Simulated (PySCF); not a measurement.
C₂H₅FNSi: property calculation (part 2 of 2)

C₂H₅FNSi, multiplicity 2, SMILES [CH]=C[SiH](N)F; HF/cc-pVDZ, UHF (PySCF 2.14.0). The geometry comes from this level: GFN2-xTB.

Geometry of the input (Å):
```
C  -1.9817  0.4531  -0.8198
C  -1.2087  -0.5300  -0.5052
Si 0.6830  -0.4591  -0.1799
N  1.2175  0.6822  0.9824
F  1.0388  -1.8823  0.4891
H  -1.8402  1.4971  -1.0023
H  -1.6129  -1.5296  -0.3856
H  1.4744  -0.3365  -1.3898
H  1.1842  0.4421  1.9603
H  1.0457  1.6629  0.8507
```

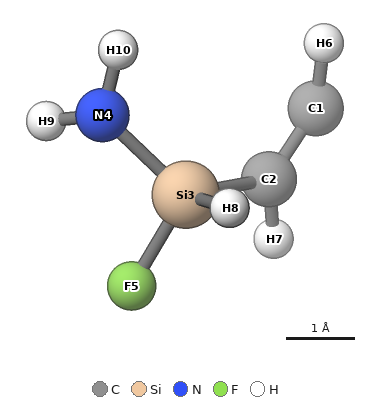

Figure 1. The structure as given in the input (ball-and-stick view, seen at a tilt; atoms are numbered from 1 in the order of the input).

**Output, continued**
```
MO #72  energy= 1.81586942475958   | 1.82040862869325   occ= 0 | 0
MO #73  energy= 1.84703982512903   | 1.85024992222307   occ= 0 | 0
MO #74  energy= 1.86029989915597   | 1.86167096683499   occ= 0 | 0
MO #75  energy= 1.91575060952874   | 1.91752613066741   occ= 0 | 0
MO #76  energy= 1.94219660757994   | 1.95661221649245   occ= 0 | 0
MO #77  energy= 2.05362978893368   | 2.05413680677136   occ= 0 | 0
MO #78  energy= 2.11190638459535   | 2.1248083860882    occ= 0 | 0
MO #79  energy= 2.17428647081097   | 2.17400656537415   occ= 0 | 0
MO #80  energy= 2.23866090457398   | 2.24266697856505   occ= 0 | 0
MO #81  energy= 2.26997054688302   | 2.2806942743448    occ= 0 | 0
MO #82  energy= 2.29522060608674   | 2.30406383134925   occ= 0 | 0
MO #83  energy= 2.32148385192106   | 2.32965958269886   occ= 0 | 0
MO #84  energy= 2.35447068078752   | 2.35624027310766   occ= 0 | 0
MO #85  energy= 2.43794506588724   | 2.45019639871192   occ= 0 | 0
MO #86  energy= 2.55155007041386   | 2.56859314584836   occ= 0 | 0
MO #87  energy= 2.5989878930413    | 2.59971099188333   occ= 0 | 0
MO #88  energy= 2.62345144660495   | 2.626378092736     occ= 0 | 0
MO #89  energy= 2.65901773550113   | 2.65986099530624   occ= 0 | 0
MO #90  energy= 2.79747645631697   | 2.79769385218369   occ= 0 | 0
MO #91  energy= 2.87780856539843   | 2.88181567740924   occ= 0 | 0
MO #92  energy= 3.07501643230274   | 3.09439095597482   occ= 0 | 0
MO #93  energy= 3.1254272500913    | 3.12544611533689   occ= 0 | 0
MO #94  energy= 3.30139830267005   | 3.30139204137851   occ= 0 | 0
MO #95  energy= 4.01218280929028   | 4.01261577954525   occ= 0 | 0
MO #96  energy= 4.01426474946457   | 4.01471550876717   occ= 0 | 0
MO #97  energy= 4.0836758402361    | 4.0842599954704    occ= 0 | 0
MO #98  energy= 4.09964495037963   | 4.10053526427656   occ= 0 | 0
MO #99  energy= 4.30493078079447   | 4.3057103967602    occ= 0 | 0

To work with the spin densities directly, `use mulliken_meta_spin()` only printing them here.

 ** Mulliken spin pop alpha/beta on meta-lowdin orthogonal AOs **
 ** Mulliken Spin Density (per AO)  **
spin_pop of  0 C 1s       -0.00000
spin_pop of  0 C 2s        0.17829
spin_pop of  0 C 3s        0.00225
spin_pop of  0 C 2px       0.72940
spin_pop of  0 C 2py       0.09194
spin_pop of  0 C 2pz       0.37793
spin_pop of  0 C 3px       0.00443
spin_pop of  0 C 3py       0.00032
spin_pop of  0 C 3pz       0.00168
spin_pop of  0 C 3dxy     -0.00058
spin_pop of  0 C 3dyz     -0.00019
spin_pop of  0 C 3dz^2     0.00001
spin_pop of  0 C 3dxz     -0.00061
spin_pop of  0 C 3dx2-y2   -0.00080
spin_pop of  1 C 1s        0.00000
spin_pop of  1 C 2s       -0.04542
spin_pop of  1 C 3s        0.00085
spin_pop of  1 C 2px      -0.04998
spin_pop of  1 C 2py      -0.05086
spin_pop of  1 C 2pz      -0.35199
spin_pop of  1 C 3px       0.00024
spin_pop of  1 C 3py       0.00044
spin_pop of  1 C 3pz      -0.00287
spin_pop of  1 C 3dxy     -0.00002
spin_pop of  1 C 3dyz      0.00042
spin_pop of  1 C 3dz^2     0.00111
spin_pop of  1 C 3dxz      0.00029
spin_pop of  1 C 3dx2-y2    0.00127
spin_pop of  2 Si 1s        0.00000
spin_pop of  2 Si 2s        0.00000
spin_pop of  2 Si 3s        0.02674
spin_pop of  2 Si 4s        0.00042
spin_pop of  2 Si 2px       0.00000
spin_pop of  2 Si 2py      -0.00000
spin_pop of  2 Si 2pz      -0.00000
spin_pop of  2 Si 3px       0.04098
spin_pop of  2 Si 3py       0.00065
spin_pop of  2 Si 3pz      -0.00495
spin_pop of  2 Si 4px       0.00257
spin_pop of  2 Si 4py      -0.00004
spin_pop of  2 Si 4pz      -0.00011
spin_pop of  2 Si 3dxy     -0.00012
spin_pop of  2 Si 3dyz     -0.00003
spin_pop of  2 Si 3dz^2     0.00029
spin_pop of  2 Si 3dxz     -0.00099
spin_pop of  2 Si 3dx2-y2    0.00197
spin_pop of  3 N 1s        0.00000
spin_pop of  3 N 2s       -0.00082
spin_pop of  3 N 3s       -0.00005
spin_pop of  3 N 2px       0.00043
spin_pop of  3 N 2py      -0.00043
spin_pop of  3 N 2pz      -0.00057
spin_pop of  3 N 3px       0.00043
spin_pop of  3 N 3py      -0.00006
spin_pop of  3 N 3pz      -0.00001
spin_pop of  3 N 3dxy     -0.00001
spin_pop of  3 N 3dyz     -0.00001
spin_pop of  3 N 3dz^2     0.00000
spin_pop of  3 N 3dxz     -0.00001
spin_pop of  3 N 3dx2-y2    0.00000
spin_pop of  4 F 1s       -0.00000
spin_pop of  4 F 2s        0.00046
spin_pop of  4 F 3s        0.00006
spin_pop of  4 F 2px       0.00320
spin_pop of  4 F 2py       0.00086
spin_pop of  4 F 2pz       0.00044
spin_pop of  4 F 3px       0.00018
spin_pop of  4 F 3py      -0.00002
spin_pop of  4 F 3pz      -0.00000
spin_pop of  4 F 3dxy     -0.00000
spin_pop of  4 F 3dyz      0.00000
spin_pop of  4 F 3dz^2     0.00000
spin_pop of  4 F 3dxz     -0.00000
spin_pop of  4 F 3dx2-y2    0.00000
spin_pop of  5 H 1s       -0.02575
spin_pop of  5 H 2s        0.00045
spin_pop of  5 H 2px       0.00011
spin_pop of  5 H 2py      -0.00007
spin_pop of  5 H 2pz       0.00019
spin_pop of  6 H 1s        0.06538
spin_pop of  6 H 2s        0.00055
spin_pop of  6 H 2px       0.00004
spin_pop of  6 H 2py       0.00010
spin_pop of  6 H 2pz      -0.00016
spin_pop of  7 H 1s        0.00037
spin_pop of  7 H 2s        0.00002
spin_pop of  7 H 2px      -0.00002
spin_pop of  7 H 2py      -0.00000
spin_pop of  7 H 2pz      -0.00013
spin_pop of  8 H 1s       -0.00007
spin_pop of  8 H 2s        0.00001
spin_pop of  8 H 2px       0.00000
spin_pop of  8 H 2py       0.00000
spin_pop of  8 H 2pz       0.00000
spin_pop of  9 H 1s       -0.00009
spin_pop of  9 H 2s        0.00002
spin_pop of  9 H 2px       0.00001
spin_pop of  9 H 2py      -0.00000
spin_pop of  9 H 2pz       0.00000
 ** Mulliken Spin Density (per atom)  **
spin density of  0 C =      1.38405
spin density of  1 C =     -0.49651
spin density of  2 Si =      0.06740
spin density of  3 N =     -0.00110
spin density of  4 F =      0.00517
spin density of  5 H =     -0.02507
spin density of  6 H =      0.06591
spin density of  7 H =      0.00024
spin density of  8 H =     -0.00005
spin density of  9 H =     -0.00005
 ** Mulliken pop alpha/beta on meta-lowdin orthogonal AOs **
 ** Mulliken pop       alpha | beta **
pop of  0 C 1s        0.99999 | 0.99999
pop of  0 C 2s        0.63529 | 0.45700
pop of  0 C 3s        0.00478 | 0.00253
pop of  0 C 2px       0.84571 | 0.11631
pop of  0 C 2py       0.57667 | 0.48473
pop of  0 C 2pz       0.66518 | 0.28725
pop of  0 C 3px       0.00564 | 0.00121
pop of  0 C 3py       0.00437 | 0.00405
pop of  0 C 3pz       0.00214 | 0.00046
pop of  0 C 3dxy      0.00144 | 0.00202
pop of  0 C 3dyz      0.00049 | 0.00068
pop of  0 C 3dz^2     0.00070 | 0.00069
pop of  0 C 3dxz      0.00041 | 0.00101
pop of  0 C 3dx2-y2    0.00067 | 0.00147
pop of  1 C 1s        0.99999 | 0.99999
pop of  1 C 2s        0.50355 | 0.54897
pop of  1 C 3s        0.00310 | 0.00225
pop of  1 C 2px       0.56963 | 0.61961
pop of  1 C 2py       0.52384 | 0.57471
pop of  1 C 2pz       0.33433 | 0.68632
pop of  1 C 3px       0.00209 | 0.00185
pop of  1 C 3py       0.00257 | 0.00213
pop of  1 C 3pz       0.00102 | 0.00389
pop of  1 C 3dxy      0.00120 | 0.00122
pop of  1 C 3dyz      0.00094 | 0.00052
pop of  1 C 3dz^2     0.00178 | 0.00067
pop of  1 C 3dxz      0.00046 | 0.00016
pop of  1 C 3dx2-y2    0.00176 | 0.00049
pop of  2 Si 1s        1.00000 | 1.00000
pop of  2 Si 2s        0.99995 | 0.99995
pop of  2 Si 3s        0.45775 | 0.43101
pop of  2 Si 4s        0.00515 | 0.00473
pop of  2 Si 2px       0.99997 | 0.99996
pop of  2 Si 2py       0.99995 | 0.99995
pop of  2 Si 2pz       0.99997 | 0.99997
pop of  2 Si 3px       0.36503 | 0.32405
pop of  2 Si 3py       0.18493 | 0.18428
pop of  2 Si 3pz       0.31936 | 0.32431
pop of  2 Si 4px       0.01011 | 0.00754
pop of  2 Si 4py       0.00602 | 0.00606
pop of  2 Si 4pz       0.00631 | 0.00642
pop of  2 Si 3dxy      0.00527 | 0.00540
pop of  2 Si 3dyz      0.00687 | 0.00690
pop of  2 Si 3dz^2     0.00612 | 0.00583
pop of  2 Si 3dxz      0.00640 | 0.00739
pop of  2 Si 3dx2-y2    0.00987 | 0.00790
pop of  3 N 1s        0.99999 | 0.99999
pop of  3 N 2s        0.66450 | 0.66532
pop of  3 N 3s        0.00115 | 0.00119
pop of  3 N 2px       0.90780 | 0.90737
pop of  3 N 2py       0.63474 | 0.63517
pop of  3 N 2pz       0.64703 | 0.64760
pop of  3 N 3px       0.01117 | 0.01074
pop of  3 N 3py       0.00065 | 0.00071
pop of  3 N 3pz       0.00097 | 0.00097
pop of  3 N 3dxy      0.00061 | 0.00062
pop of  3 N 3dyz      0.00068 | 0.00070
pop of  3 N 3dz^2     0.00097 | 0.00097
pop of  3 N 3dxz      0.00048 | 0.00048
pop of  3 N 3dx2-y2    0.00098 | 0.00098
pop of  4 F 1s        1.00000 | 1.00000
pop of  4 F 2s        0.92108 | 0.92062
pop of  4 F 3s        0.00040 | 0.00034
pop of  4 F 2px       0.97154 | 0.96833
pop of  4 F 2py       0.92045 | 0.91959
pop of  4 F 2pz       0.95884 | 0.95841
pop of  4 F 3px       0.00130 | 0.00113
pop of  4 F 3py       0.00082 | 0.00084
pop of  4 F 3pz       0.00103 | 0.00103
pop of  4 F 3dxy      0.00036 | 0.00037
pop of  4 F 3dyz      0.00056 | 0.00056
pop of  4 F 3dz^2     0.00022 | 0.00022
pop of  4 F 3dxz      0.00010 | 0.00010
pop of  4 F 3dx2-y2    0.00051 | 0.00051
pop of  5 H 1s        0.42510 | 0.45085
pop of  5 H 2s        0.00582 | 0.00537
pop of  5 H 2px       0.00029 | 0.00018
pop of  5 H 2py       0.00114 | 0.00121
pop of  5 H 2pz       0.00023 | 0.00004
pop of  6 H 1s        0.46792 | 0.40254
pop of  6 H 2s        0.00533 | 0.00478
pop of  6 H 2px       0.00023 | 0.00020
pop of  6 H 2py       0.00093 | 0.00083
pop of  6 H 2pz       0.00004 | 0.00020
pop of  7 H 1s        0.58056 | 0.58019
pop of  7 H 2s        0.00207 | 0.00204
pop of  7 H 2px       0.00127 | 0.00130
pop of  7 H 2py       0.00012 | 0.00012
pop of  7 H 2pz       0.00226 | 0.00239
pop of  8 H 1s        0.38047 | 0.38053
pop of  8 H 2s        0.00500 | 0.00499
pop of  8 H 2px       0.00086 | 0.00085
pop of  8 H 2py       0.00009 | 0.00009
pop of  8 H 2pz       0.00103 | 0.00103
pop of  9 H 1s        0.38468 | 0.38477
pop of  9 H 2s        0.00482 | 0.00480
pop of  9 H 2px       0.00087 | 0.00086
pop of  9 H 2py       0.00108 | 0.00108
pop of  9 H 2pz       0.00008 | 0.00007
In total            24.00000 | 23.00000
 ** Mulliken atomic charges   ( Nelec_alpha | Nelec_beta ) **
charge of  0C =     -0.10289  (     3.74347      2.35942 )
charge of  1C =     -0.38903  (     2.94626      3.44277 )
charge of  2Si =      1.28934  (     6.38903      6.32163 )
charge of  3N =     -0.74454  (     3.87172      3.87282 )
charge of  4F =     -0.54928  (     4.77723      4.77206 )
charge of  5H =      0.10975  (     0.43259      0.45766 )
charge of  6H =      0.11701  (     0.47445      0.40854 )
charge of  7H =     -0.17230  (     0.58627      0.58603 )
charge of  8H =      0.22506  (     0.38744      0.38749 )
charge of  9H =      0.21688  (     0.39153      0.39159 )
Dipole moment(X, Y, Z, Debye): -0.62625,  2.46083,  0.16457
Traceless quadrupole moment (Debye*A):
```

**Results in brief**

```tsv
quantity	value
outcome	converged
total energy	−521.248801 hartree
basis functions	99
⟨S²⟩	0.919
dipole moment	2.54 D
hardware	1 thread of Arm Neoverse V2, 24 GiB of memory available, shared host
wall time	2.4 s
peak memory	0.16 GiB
```

Also noted for this run: the logged alpha LUMO, the gap or both are in doubt; spin contamination. ⟨S²⟩ is 0.92 against 0.75 for a pure state: the solution is spin-contaminated.
